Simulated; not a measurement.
# As3I2: one candidate structure, part 2 of 3

Where does As3I2 go from the start given, anti-A-type sesquioxide type (P-3m1, No. 164)?

DFT PBE, scalar-relativistic, plane waves, PAW. Earlier steps stand in the parts before.

**3. Coarse relaxation**

input.yaml, as its differences from that of step 2:

```diff
@@ -24 +24,6 @@
   eigenvalues: true
+relax:
+  adjacent_minimum: "off"
+  f_tol: 0.04
+  max_steps: 70
+  cell: { stress_tol: 0.4 }
```

On the command line:

```
$ dft run input.yaml --threads 1 --pin off --max-ram 2560MiB --backend cpu --events-out ev --progress --plain --runs-dir out
```

What it wrote:

```text
Warning: RAYON_NUM_THREADS=1 ignored (pool sized by the plan → 1); use --threads N
Engine: dft, aarch64-unknown-linux-gnu
Pseudopotentials: kind: paw
Pseudopotential: As, paw, valence charge 15, recommended cutoff 420 eV (normal), As.paw
Pseudopotential: I, paw, valence charge 17, recommended cutoff 420 eV (normal), I.paw
Functional definition: PBE
  parameter kappa = 0.804
  parameter beta = 0.06672455060314922
  exchange = pbe_x(kappa = kappa, mu = beta*pi^2/3)
  correlation = pbe_c(beta = beta)
Crystal: 5 atoms, lattice volume = 144.129 Å³
Basis set: ecut = 420 eV, 2815 PW (Γ), exchange–correlation on 64×64×100 points (8 copies of the dense FFT grid, shifted against one another)
Bands: 48, of which v1, the nominal top of the filled ones, is band 40 counted from 1 (39 counted from 0)
Symmetry: 12 space group operations
Space group: P-3m1 (ITA 164), of the structure as read, at distance tolerance 5.2e-5 Å
k-points: 24 of 144
Non-local potential: As, projectors of the file, l = 0: 2, l = 1: 2, l = 2: 3, l = 3: 1
Non-local potential: I, projectors of the file, l = 0: 2, l = 1: 2, l = 2: 2, l = 3: 2
PAW form: soft (Blöchl's): semilocal exchange-correlation on the pseudo side does not see the compensation charge
PAW one-centre angular grid: As, 590 points (default); XC on 64 Gauss nodes
PAW one-centre angular grid: I, 590 points (default); XC on 64 Gauss nodes
Initial density: superposition of atomic densities (neutral atoms: chi_scale 0, normalization atom), corrected by the library's trained network
Initial wavefunctions: pseudopotential atomic-orbital guess
Functional: x = pbe(κ = 0.804, μ = 0.2195149727645171), c = pbe(β = 0.06672455060314922)
SCF iter   1: F=—  HF=-29588.863893 eV  |F-HF|=—  |Δ(HF+E_count)|=         —  Δρ=3.13e-3  dr2=3.89e-2  ethr=1.77e-3  ⟨swp⟩=8.8  Hψ=4905  notcnv=0
preconditioner: auto → LDOS  [metal: Δε(μ)=0.025 eV  Ē_g=8.985 eV  σ=0.100 eV  W_gap=0.14  n_scr=34 (ndim 8)  ℏωp=16.7 eV  f_vac=0.050  D(μ)=5.70/eV (n_scr^D=42)  β→1.0]
SCF iter   2: F=—  HF=-29588.856440 eV  |F-HF|=—  |Δ(HF+E_count)|=   7.45e-3  Δρ=1.33e-3  dr2=5.39e-3  ethr=4.93e-5  ⟨swp⟩=2.0  Hψ=2089  notcnv=0  defer=40
SCF iter   3: F=—  HF=-29588.856019 eV  |F-HF|=—  |Δ(HF+E_count)|=   4.21e-4  Δρ=7.49e-4  dr2=1.34e-3  ethr=6.82e-6  ⟨swp⟩=2.0  Hψ=2031  notcnv=0  defer=40
SCF iter   4: F=—  HF=-29588.855597 eV  |F-HF|=—  |Δ(HF+E_count)|=   4.22e-4  Δρ=2.16e-4  dr2=1.43e-4  ethr=1.70e-6  ⟨swp⟩=2.0  Hψ=2036  notcnv=0  defer=40
SCF iter   5: F=—  HF=-29588.855568 eV  |F-HF|=—  |Δ(HF+E_count)|=   2.95e-5  Δρ=6.89e-5  dr2=1.61e-5  ethr=1.81e-7  ⟨swp⟩=2.0  Hψ=1315  notcnv=0  defer=40
SCF iter   6: F=—  HF=-29588.855572 eV  |F-HF|=—  |Δ(HF+E_count)|=   3.83e-6  Δρ=1.57e-5  dr2=7.58e-7  ethr=2.03e-8  ⟨swp⟩=2.0  Hψ=1811  notcnv=0  defer=40
SCF iter   7: F=-29588.855571 eV  HF=-29588.855571 eV  |F-HF|=1.44e-8  |Δ(HF+E_count)|=   1.57e-7  Δρ=4.73e-6  dr2=4.72e-8  ethr=1.27e-10  ⟨swp⟩=11.5  Hψ=5849  notcnv=0
SCF 1 converged in 7 iterations: F = -29588.855571 eV  dr2 = 4.72e-8
relax step   1: F+E_penalty+E_count = -29588.85557143 eV  Δ(F+E_penalty+E_count) = +0.000e0 eV  max|allowed force component| = 1.270e0 eV/Å  Δτ_max = 0.0000 Å  P = +2.207 GPa  Ω = 144.129 Å³  (7 SCF iters, dr2 threshold 1.00e-7 eV, accepted)
Crystal: 5 atoms, lattice volume = 148.067 Å³
Basis set: ecut = 420 eV, 2881 PW (Γ), exchange–correlation on 64×64×100 points (8 copies of the dense FFT grid, shifted against one another)
Initial density: handed on by an earlier stage of this run
Initial wavefunctions: those handed on with the density
iter 1 solved again at ethr=1.62e-3 eV; its pass at ethr=3.10e-3 eV (dr2=1.28e0 eV) is discarded
SCF iter   1: F=—  HF=-29589.547037 eV  |F-HF|=—  |Δ(HF+E_count)|=         —  Δρ=1.38e-2  dr2=1.30e0  ethr=1.62e-3  ⟨swp⟩=1.0  Hψ=5712  notcnv=0
preconditioner: auto → LDOS  [metal: Δε(μ)=0.034 eV  Ē_g=8.837 eV  σ=0.100 eV  W_gap=0.19  n_scr=34 (ndim 8)  ℏωp=16.4 eV  f_vac=0.065  D(μ)=6.31/eV (n_scr^D=54)  β→1.0]
SCF iter   2: F=—  HF=-29589.439155 eV  |F-HF|=—  |Δ(HF+E_count)|=   1.08e-1  Δρ=1.05e-2  dr2=1.63e-1  ethr=1.62e-3  ⟨swp⟩=3.2  Hψ=2490  notcnv=0
SCF iter   3: F=—  HF=-29589.393628 eV  |F-HF|=—  |Δ(HF+E_count)|=   4.55e-2  Δρ=3.27e-3  dr2=3.71e-2  ethr=2.06e-4  ⟨swp⟩=2.8  Hψ=2459  notcnv=0  defer=25
SCF iter   4: F=—  HF=-29589.387173 eV  |F-HF|=—  |Δ(HF+E_count)|=   6.45e-3  Δρ=8.74e-4  dr2=4.07e-3  ethr=4.69e-5  ⟨swp⟩=2.0  Hψ=1720  notcnv=0  defer=25
SCF iter   5: F=—  HF=-29589.386697 eV  |F-HF|=—  |Δ(HF+E_count)|=   4.76e-4  Δρ=1.56e-4  dr2=4.47e-5  ethr=5.16e-6  ⟨swp⟩=2.0  Hψ=1380  notcnv=0  defer=25
SCF iter   6: F=—  HF=-29589.386701 eV  |F-HF|=—  |Δ(HF+E_count)|=   3.95e-6  Δρ=4.09e-5  dr2=5.13e-6  ethr=5.65e-8  ⟨swp⟩=2.0  Hψ=2053  notcnv=0  defer=25
SCF iter   7: F=-29589.386702 eV  HF=-29589.386702 eV  |F-HF|=6.54e-8  |Δ(HF+E_count)|=   7.21e-7  Δρ=1.10e-5  dr2=3.62e-7  ethr=6.33e-10  ⟨swp⟩=8.0  Hψ=5938  notcnv=0
SCF 2 converged in 7 iterations: F = -29589.386702 eV  dr2 = 3.62e-7
relax step   2: F+E_penalty+E_count = -29589.38670187 eV  Δ(F+E_penalty+E_count) = -5.311e-1 eV  max|allowed force component| = 1.081e0 eV/Å  Δτ_max = 0.1997 Å  P = -0.268 GPa  Ω = 148.067 Å³  energy of the carried Pulay correction = -4.916e-4 eV  (7 SCF iters, dr2 threshold 5.00e-7 eV, accepted)
Crystal: 5 atoms, lattice volume = 147.790 Å³
Basis set: ecut = 420 eV, 2851 PW (Γ), exchange–correlation on 64×64×100 points (8 copies of the dense FFT grid, shifted against one another)
iter 1 solved again at ethr=1.40e-3 eV; its pass at ethr=3.10e-3 eV (dr2=1.11e0 eV) is discarded
SCF iter   1: F=—  HF=-29589.895453 eV  |F-HF|=—  |Δ(HF+E_count)|=         —  Δρ=1.20e-2  dr2=1.12e0  ethr=1.40e-3  ⟨swp⟩=1.0  Hψ=5815  notcnv=0
preconditioner: auto → LDOS  [metal: Δε(μ)=0.069 eV  Ē_g=8.816 eV  σ=0.100 eV  W_gap=0.37  n_scr=34 (ndim 8)  ℏωp=16.4 eV  f_vac=0.071  D(μ)=3.04/eV (n_scr^D=22)  β→1.0]
SCF iter   2: F=—  HF=-29589.897013 eV  |F-HF|=—  |Δ(HF+E_count)|=   1.56e-3  Δρ=1.46e-2  dr2=8.61e-1  ethr=1.40e-3  ⟨swp⟩=4.0  Hψ=2542  notcnv=0
SCF iter   3: F=—  HF=-29589.740757 eV  |F-HF|=—  |Δ(HF+E_count)|=   1.56e-1  Δρ=2.39e-3  dr2=1.58e-2  ethr=1.09e-3  ⟨swp⟩=3.0  Hψ=2428  notcnv=0  defer=40
SCF iter   4: F=—  HF=-29589.738295 eV  |F-HF|=—  |Δ(HF+E_count)|=   2.46e-3  Δρ=2.86e-4  dr2=1.14e-4  ethr=2.00e-5  ⟨swp⟩=2.0  Hψ=2026  notcnv=0  defer=40
SCF iter   5: F=—  HF=-29589.738332 eV  |F-HF|=—  |Δ(HF+E_count)|=   3.76e-5  Δρ=8.51e-5  dr2=1.73e-5  ethr=1.44e-7  ⟨swp⟩=2.4  Hψ=1796  notcnv=0  defer=40
SCF iter   6: F=—  HF=-29589.738336 eV  |F-HF|=—  |Δ(HF+E_count)|=   4.21e-6  Δρ=2.78e-5  dr2=2.93e-6  ethr=2.19e-8  ⟨swp⟩=2.0  Hψ=2012  notcnv=0  defer=40
SCF iter   7: F=-29589.738335 eV  HF=-29589.738336 eV  |F-HF|=3.10e-7  |Δ(HF+E_count)|=   7.37e-7  Δρ=8.20e-6  dr2=2.68e-7  ethr=6.33e-10  ⟨swp⟩=11.6  Hψ=6144  notcnv=0
SCF 3 converged in 7 iterations: F = -29589.738335 eV  dr2 = 2.68e-7
relax step   3: F+E_penalty+E_count = -29589.73833526 eV  Δ(F+E_penalty+E_count) = -3.516e-1 eV  max|allowed force component| = 5.141e-1 eV/Å  Δτ_max = 0.1952 Å  P = -1.055 GPa  Ω = 147.790 Å³  energy of the carried Pulay correction = -4.575e-4 eV  (7 SCF iters, dr2 threshold 5.00e-7 eV, accepted)
[... from here on, the SCF cycles and remarks between the steps are left out ...]
relax step   4: F+E_penalty+E_count = -29589.95655405 eV  Δ(F+E_penalty+E_count) = -2.182e-1 eV  max|allowed force component| = 1.061e0 eV/Å  Δτ_max = 0.1949 Å  P = -0.518 GPa  Ω = 145.614 Å³  energy of the carried Pulay correction = -1.870e-4 eV  (7 SCF iters, dr2 threshold 5.00e-7 eV, accepted)
relax step   5: F+E_penalty+E_count = -29590.41129247 eV  Δ(F+E_penalty+E_count) = -4.547e-1 eV  max|allowed force component| = 1.483e0 eV/Å  Δτ_max = 0.1283 Å  P = -0.581 GPa  Ω = 145.344 Å³  energy of the carried Pulay correction = -1.531e-4 eV  (6 SCF iters, dr2 threshold 5.00e-7 eV, accepted)
relax step   6: F+E_penalty+E_count = -29591.15814708 eV  Δ(F+E_penalty+E_count) = -7.469e-1 eV  max|allowed force component| = 2.034e0 eV/Å  Δτ_max = 0.1982 Å  P = +1.065 GPa  Ω = 143.428 Å³  energy of the carried Pulay correction = +8.893e-5 eV  (7 SCF iters, dr2 threshold 5.00e-7 eV, accepted)
relax step   7: F+E_penalty+E_count = -29591.95919873 eV  Δ(F+E_penalty+E_count) = -8.011e-1 eV  max|allowed force component| = 9.601e-1 eV/Å  Δτ_max = 0.1947 Å  P = +0.974 GPa  Ω = 146.789 Å³  energy of the carried Pulay correction = -3.335e-4 eV  (7 SCF iters, dr2 threshold 5.00e-7 eV, accepted)
relax step   8: F+E_penalty+E_count = -29592.32552701 eV  Δ(F+E_penalty+E_count) = -3.663e-1 eV  max|allowed force component| = 3.306e-1 eV/Å  Δτ_max = 0.1513 Å  P = +0.085 GPa  Ω = 150.227 Å³  energy of the carried Pulay correction = -7.558e-4 eV  (7 SCF iters, dr2 threshold 5.00e-7 eV, accepted)
relax step   9: F+E_penalty+E_count = -29592.56178958 eV  Δ(F+E_penalty+E_count) = -2.363e-1 eV  max|allowed force component| = 9.851e-2 eV/Å  Δτ_max = 0.0515 Å  P = -0.542 GPa  Ω = 147.407 Å³  energy of the carried Pulay correction = -4.102e-4 eV  (7 SCF iters, dr2 threshold 5.00e-7 eV, accepted)
relax step  10: F+E_penalty+E_count = -29592.56857222 eV  Δ(F+E_penalty+E_count) = -6.783e-3 eV  max|allowed force component| = 2.954e-1 eV/Å  Δτ_max = 0.0147 Å  P = +1.144 GPa  Ω = 139.243 Å³  energy of the carried Pulay correction = +6.291e-4 eV  (8 SCF iters, dr2 threshold 5.00e-7 eV, accepted)
relax step  11: F+E_penalty+E_count = -29592.61761419 eV  Δ(F+E_penalty+E_count) = -4.904e-2 eV  max|allowed force component| = 7.714e-2 eV/Å  Δτ_max = 0.0344 Å  P = -0.150 GPa  Ω = 142.264 Å³  energy of the carried Pulay correction = +2.376e-4 eV  (7 SCF iters, dr2 threshold 5.00e-7 eV, accepted)
relax step  12: F+E_penalty+E_count = -29592.61906326 eV  Δ(F+E_penalty+E_count) = -1.449e-3 eV  max|allowed force component| = 1.703e-2 eV/Å  Δτ_max = 0.0133 Å  P = +0.219 GPa  Ω = 142.117 Å³  energy of the carried Pulay correction = +2.565e-4 eV  (5 SCF iters, dr2 threshold 5.00e-7 eV, accepted)
relax step  13: F+E_penalty+E_count = -29592.80107824 eV  Δ(F+E_penalty+E_count) = -1.820e-1 eV  max|allowed force component| = 1.251e-2 eV/Å  Δτ_max = 0.0000 Å  P = +1.883 GPa  Ω = 142.117 Å³  stress off target by 4.99e0 GPa  SCF on the basis re-selected at this cell (its energy is not comparable with the rows above)  (8 SCF iters)
relax step  14: F+E_penalty+E_count = -29592.92792948 eV  Δ(F+E_penalty+E_count) = -1.269e-1 eV  max|allowed force component| = 2.567e-1 eV/Å  Δτ_max = 0.0324 Å  P = +0.937 GPa  Ω = 145.804 Å³  energy of the carried Pulay correction = -4.660e-4 eV  (7 SCF iters, dr2 threshold 5.00e-7 eV, accepted)
relax step  15: F+E_penalty+E_count = -29593.01251427 eV  Δ(F+E_penalty+E_count) = -8.458e-2 eV  max|allowed force component| = 9.038e-2 eV/Å  Δτ_max = 0.0196 Å  P = +0.310 GPa  Ω = 149.641 Å³  energy of the carried Pulay correction = -9.384e-4 eV  (7 SCF iters, dr2 threshold 5.00e-7 eV, accepted)
relax step  16: F+E_penalty+E_count = -29593.05307078 eV  Δ(F+E_penalty+E_count) = -4.056e-2 eV  max|allowed force component| = 6.462e-2 eV/Å  Δτ_max = 0.0162 Å  P = +0.235 GPa  Ω = 151.308 Å³  energy of the carried Pulay correction = -1.149e-3 eV  (7 SCF iters, dr2 threshold 5.00e-7 eV, accepted)
relax step  17: F+E_penalty+E_count = -29593.06251868 eV  Δ(F+E_penalty+E_count) = -9.448e-3 eV  max|allowed force component| = 2.106e-2 eV/Å  Δτ_max = 0.0078 Å  P = -0.128 GPa  Ω = 153.460 Å³  energy of the carried Pulay correction = -1.409e-3 eV  (8 SCF iters, dr2 threshold 5.00e-7 eV, accepted)
Basis set: ecut = 420 eV, 3037 PW (Γ), exchange–correlation on 54×54×150 points (8 copies of the dense FFT grid, shifted against one another)
iter 1 solved again at ethr=6.32e-7 eV; its pass at ethr=3.10e-3 eV (dr2=4.99e-4 eV) is discarded
SCF iter   1: F=—  HF=-29593.054919 eV  |F-HF|=—  |Δ(HF+E_count)|=         —  Δρ=1.04e-3  dr2=5.99e-5  ethr=6.32e-7  ⟨swp⟩=3.0  Hψ=7418  notcnv=0
preconditioner: auto → LDOS  [metal: Δε(μ)=0.036 eV  Ē_g=9.302 eV  σ=0.100 eV  W_gap=0.20  n_scr=38 (ndim 8)  ℏωp=16.1 eV  f_vac=0.052  D(μ)=6.36/eV (n_scr^D=50)  β→1.0]
SCF iter   2: F=—  HF=-29593.071481 eV  |F-HF|=—  |Δ(HF+E_count)|=   1.66e-2  Δρ=4.42e-5  dr2=6.90e-6  ethr=7.58e-8  ⟨swp⟩=2.0  Hψ=1882  notcnv=0
SCF iter   3: F=—  HF=-29593.071476 eV  |F-HF|=—  |Δ(HF+E_count)|=   4.79e-6  Δρ=2.34e-5  dr2=1.75e-6  ethr=8.74e-9  ⟨swp⟩=2.0  Hψ=1873  notcnv=0
SCF iter   4: F=—  HF=-29593.071478 eV  |F-HF|=—  |Δ(HF+E_count)|=   1.92e-6  Δρ=1.13e-5  dr2=7.83e-7  ethr=2.22e-9  ⟨swp⟩=2.0  Hψ=1864  notcnv=0
SCF iter   5: F=—  HF=-29593.071479 eV  |F-HF|=—  |Δ(HF+E_count)|=   8.07e-7  Δρ=4.04e-6  dr2=1.31e-7  ethr=9.91e-10  ⟨swp⟩=2.0  Hψ=1371  notcnv=0
SCF iter   6: F=—  HF=-29593.071479 eV  |F-HF|=—  |Δ(HF+E_count)|=   2.01e-9  Δρ=1.26e-6  dr2=8.63e-9  ethr=1.66e-10  ⟨swp⟩=2.2  Hψ=1506  notcnv=0
SCF iter   7: F=-29593.071479 eV  HF=-29593.071479 eV  |F-HF|=2.66e-9  |Δ(HF+E_count)|=  1.82e-10  Δρ=7.31e-7  dr2=3.00e-9  ethr=4.05e-12  ⟨swp⟩=6.3  Hψ=4700  notcnv=0
SCF 18 converged in 7 iterations: F = -29593.071479 eV  dr2 = 3.00e-9
relax step  18: F+E_penalty+E_count = -29593.07147913 eV  Δ(F+E_penalty+E_count) = -8.960e-3 eV  max|allowed force component| = 1.997e-2 eV/Å  Δτ_max = 0.0000 Å  P = -0.014 GPa  Ω = 153.460 Å³  stress off target by 3.12e-1 GPa  SCF on the basis re-selected at this cell (its energy is not comparable with the rows above)  (7 SCF iters)
basis re-selected at this cell: Δ(F+E_penalty+E_count) = -8.960e-3 eV, ΔP = +0.114 GPa vs the last step (what re-selecting the basis moved, of the pressure what is left beyond the Pulay correction that the steps carried, after the strain that the cell walked since its last selection, with what the two solves' SCF thresholds leave and, on support functions, any second-order correction that the steps lacked; it is no measure of the basis error at this ecutwfc). The dense FFT grid was sized anew with the basis: this SCF ran on 27×27×75 points, the steps before it on 30×30×64, so part of this shift can come from that change (see relax.cell in the input reference). This SCF's stress stands 3.12e-1 GPa from its target on what of the cell is left free (relax.cell.stress_tol is 4.00e-1 GPa) and its largest allowed force component is 2.00e-2 eV/Å (relax.f_tol is 4.00e-2 eV/Å): within both
SCF converged after 7 iterations
Free energy (F): -29593.071479 eV
Harris-Foulkes:  -29593.071479 eV  (|F-HF|=2.66e-9)
Internal energy: -29593.039713 eV  (E = F + TS)
E sigma→0 (E₀):  -29593.055596 eV
Entropy (-TS):   -0.031766 eV (-6.353 meV/atom)
Fermi energy:    8.340332 eV
--- Per-component energies (eV) ---
  E_band       = -1558.482139
  E_kinetic    = 680.503767
  E_local      = -9692.886372  (includes V_loc(G=0)·N_el)
  E_nonlocal   = -2197.073080
  E_hartree    = 5134.197401
  E_xc         = -491.444761
  E_vxc        = -491.363939  (∫ρ·V_xc dr)
  E_paw        = -15131.447799  (= ΣΔE_a)
  E_vpaw       = -126.058587  (= ΣTr[D̂ρ^β])
  E_aug_tail   = -0.000009  (compensation charges beyond the density's cutoff)
  E_ewald      = -7894.888861
  E_smearing   = -0.031766  (= −TS)
  E_closure    = -0.000000  (closes the sum)
  Σ components = -29593.071479   (vs F -29593.071479, Δ=0.00e0)
--- Forces (eV/Å), atoms counted from 1 ---
  atom   1  As     0.00000000    -0.00000000     0.00000000
  atom   2  As     0.00000000     0.00000000     0.01996966
  atom   3  As    -0.00000000    -0.00000000    -0.01996966
  atom   4  I     -0.00000000    -0.00000000    -0.01942103
  atom   5  I      0.00000000     0.00000000     0.01942103
  max |Σ_I F_I| component: 4.63e-18 eV/Å
--- Stress (GPa, compression-positive) ---
       -0.177470      -0.000000       0.000000
        0.000000      -0.177470      -0.000000
        0.000000      -0.000000       0.312274
  P = ⅓ Tr σ = -0.0142 GPa (-0.142 kbar)
--- Band table (eV; the first three rows and the last of 24) ---
  k-point 0: bands = ["-38.2235", "-38.2233", "-38.2153", "-38.2153", "-38.2152", "-38.2152", "-38.1967", "-38.1967", "-38.1967", "-38.1967", "-28.9932", "-28.9824", "-28.9824", "-28.9540", "-28.9540", "-27.8225", "-27.8225", "-27.7983", "-27.7983", "-27.7442", "-27.7442", "-27.7432", "-27.7224", "-27.7171", "-27.7171", "-7.1439", "-6.0699", "-5.0219", "-2.2898", "0.4218", "4.0415", "5.0497", "5.0497", "5.0812", "5.6083", "5.6083", "6.3673", "6.3673", "7.4084", "8.0873", "8.0873", "8.2944", "8.4619", "9.9083", "9.9083", "12.7701", "13.9565", "13.9565"]
  k-point 1: bands = ["-38.2235", "-38.2233", "-38.2153", "-38.2153", "-38.2151", "-38.2151", "-38.1967", "-38.1967", "-38.1967", "-38.1967", "-28.9932", "-28.9824", "-28.9824", "-28.9540", "-28.9540", "-27.8224", "-27.8224", "-27.7983", "-27.7983", "-27.7442", "-27.7442", "-27.7432", "-27.7224", "-27.7171", "-27.7171", "-7.1410", "-6.0852", "-4.9982", "-2.3225", "0.4715", "3.9442", "5.0466", "5.0466", "5.1559", "5.6201", "5.6201", "6.3517", "6.3517", "7.4382", "8.0583", "8.1001", "8.1001", "8.6709", "9.9030", "9.9030", "12.8330", "13.8920", "13.9793"]
  k-point 2: bands = ["-38.2235", "-38.2233", "-38.2153", "-38.2153", "-38.2151", "-38.2151", "-38.1967", "-38.1967", "-38.1967", "-38.1967", "-28.9932", "-28.9824", "-28.9824", "-28.9540", "-28.9540", "-27.8224", "-27.8224", "-27.7983", "-27.7983", "-27.7442", "-27.7442", "-27.7432", "-27.7224", "-27.7171", "-27.7171", "-7.1382", "-6.1000", "-4.9747", "-2.3547", "0.5215", "3.8553", "5.0436", "5.0436", "5.2214", "5.6323", "5.6323", "6.3358", "6.3358", "7.4811", "7.9065", "8.1129", "8.1129", "8.7826", "9.8976", "9.8976", "12.8667", "14.0028", "14.0028"]
  k-point 23: bands = ["-38.2227", "-38.2227", "-38.2157", "-38.2155", "-38.2155", "-38.2154", "-38.1960", "-38.1959", "-38.1959", "-38.1959", "-28.9927", "-28.9828", "-28.9828", "-28.9535", "-28.9535", "-27.8308", "-27.7923", "-27.7923", "-27.7676", "-27.7626", "-27.7603", "-27.7603", "-27.7206", "-27.7206", "-27.7201", "-5.5468", "-5.5468", "-3.5525", "-2.4944", "-2.4944", "2.4229", "2.4229", "2.4467", "3.6241", "4.1759", "4.1759", "5.1658", "6.1599", "6.1599", "8.6936", "8.6936", "9.2570", "10.0402", "11.5855", "11.5855", "14.1198", "14.1838", "14.1838"]
--- Relaxed structure (16 steps of the walk, 16 accepted, 2 SCFs on fresh bases) ---
  F+E_penalty+E_count = -29593.07147913 eV   max|allowed force component| = 1.997e-2 eV/Å   (the final SCF, on the basis selected at the relaxed cell)
  cell:  # Å, volume = 153.4603 Å³
    - [4.036544239796218, 1.685591246865523e-33, 1.134369473753609e-16]
    - [-2.018272119898109, 3.495749855163269, -5.671847368768046e-17]
    - [1.764894638093441e-16, -2.7129374260249676e-33, 10.875421527749278]
  atoms:
    - { symbol: As, position: [7.890487877401296e-34, -1.8270710196302837e-34, -2.536709449450294e-18] }
    - { symbol: As, position: [0.3333333333333333, 0.6666666666666666, 0.5553766785582983] }
    - { symbol: As, position: [0.6666666666666666, 0.3333333333333333, 0.44462332144170147] }
    - { symbol: I, position: [0.3333333333333333, 0.6666666666666666, 0.16663149160872207] }
    - { symbol: I, position: [0.6666666666666666, 0.3333333333333333, 0.8333685083912776] }
```

It took 3.1 min on 1 thread of Arm Neoverse V2, shared host; peak memory 0.46 GiB.

Relaxation path:

| step | E - E(step 1) (eV/cell) | largest force component (eV/Å) | pressure (GPa) | volume (Å³) |
| --- | --- | --- | --- | --- |
| 1 | 0.0000 | 1.2704 | 2.21 | 144.13 |
| 2 | -0.5311 | 1.0807 | -0.27 | 148.07 |
| 3 | -0.8828 | 0.5141 | -1.06 | 147.79 |
| 4 | -1.1010 | 1.0614 | -0.52 | 145.61 |
| 5 | -1.5557 | 1.4833 | -0.58 | 145.34 |
| 6 | -2.3026 | 2.0336 | 1.07 | 143.43 |
| 7 | -3.1036 | 0.9601 | 0.97 | 146.79 |
| 8 | -3.4700 | 0.3306 | 0.09 | 150.23 |
| 9 | -3.7062 | 0.0985 | -0.54 | 147.41 |
| 10 | -3.7130 | 0.2954 | 1.14 | 139.24 |
| 11 | -3.7620 | 0.0771 | -0.15 | 142.26 |
| 12 | -3.7635 | 0.0170 | 0.22 | 142.12 |
| 13 | -3.9455 | 0.0125 | 1.88 | 142.12 |
| 14 | -4.0724 | 0.2567 | 0.94 | 145.80 |
| 15 | -4.1569 | 0.0904 | 0.31 | 149.64 |
| 16 | -4.1975 | 0.0646 | 0.23 | 151.31 |
| 17 | -4.2069 | 0.0211 | -0.13 | 153.46 |
| 18 | -4.2159 | 0.0200 | -0.01 | 153.46 |

Step 1 is the start. Steps 13, 18 each repeat the geometry before them on a plane-wave basis chosen anew, so the energy can jump there without any move.

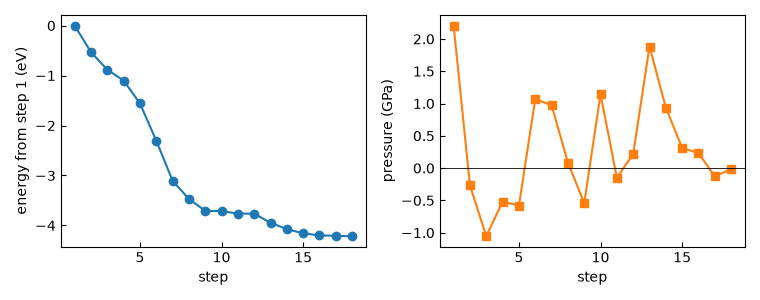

Energy and pressure along the relaxation.

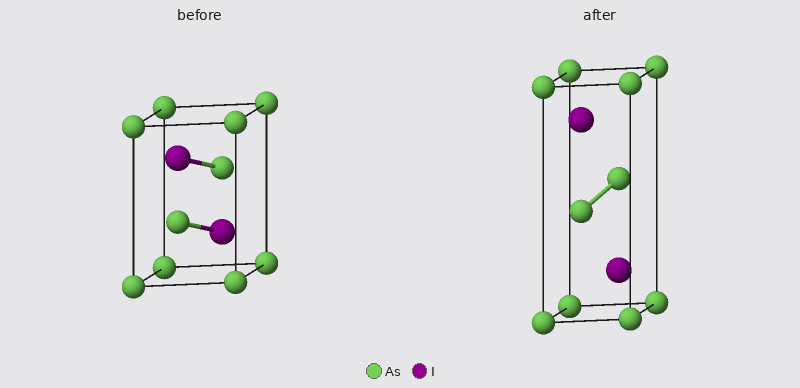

The structure before (left) and after (right) the relaxation, drawn at the same scale.

|  | before | after | change |
| --- | --- | --- | --- |
| a (Å) | 4.747 | 4.037 | -15.0 % |
| b (Å) | 4.747 | 4.037 | -15.0 % |
| c (Å) | 7.386 | 10.875 | +47.3 % |
| volume (Å³/atom) | 28.83 | 30.69 | +6.5 % |
| shortest distance (Å) | 2.859 | 2.623 | -8.2 % |
| space group (0.01 Å) | P-3m1 | P-3m1 | same |

Forces and stress were held to the start's 12 operations: a distortion of lower symmetry was not tested.

[end of part 2 of 3]
